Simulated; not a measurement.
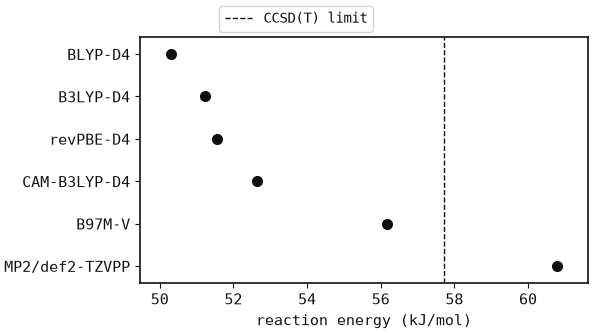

Electronic reaction energy of C₃H₉InO (CC(C)[O][InH2]) + BNH₄O (NBO) → CH₆BNO (CNBO) + C₂H₇InO (CC[O][InH2]) (SMILES in brackets) at several levels (functionals in def2-TZVPP unless a basis is named), isolated molecules at PBE0-D4 triple-zeta geometries, minima by their frequencies, no zero-point or thermal terms. The line is frozen-core CCSD(T) at the basis limit (MP2 extrapolated from triple and quadruple zeta, plus CCSD(T) less MP2 in a smaller set). The distance of MP2/def2-TZVPP to the limit includes basis error. Core potentials past Kr.

### Which level comes closest to the line (CCSD(T) limit), and which misses most?

Closest B97M-V (56.2 kJ/mol), against 57.7 kJ/mol; farthest BLYP-D4 (50.3 kJ/mol).

### Give the values.

| level | kJ/mol | less CCSD(T) limit |
| --- | --- | --- |
| BLYP-D4 | 50.3 | −7.4 |
| B3LYP-D4 | 51.2 | −6.5 |
| revPBE-D4 | 51.5 | −6.2 |
| CAM-B3LYP-D4 | 52.6 | −5.1 |
| B97M-V | 56.2 | −1.5 |
| MP2/def2-TZVPP | 60.8 | 3.1 |
| CCSD(T) limit | 57.7 | 0.0 |

Note: outer-core shells are correlated without core-valence functions, which makes the correlated values less sure; spin-orbit coupling is left out, and with In it can shift these values; one conformer of each flexible molecule.
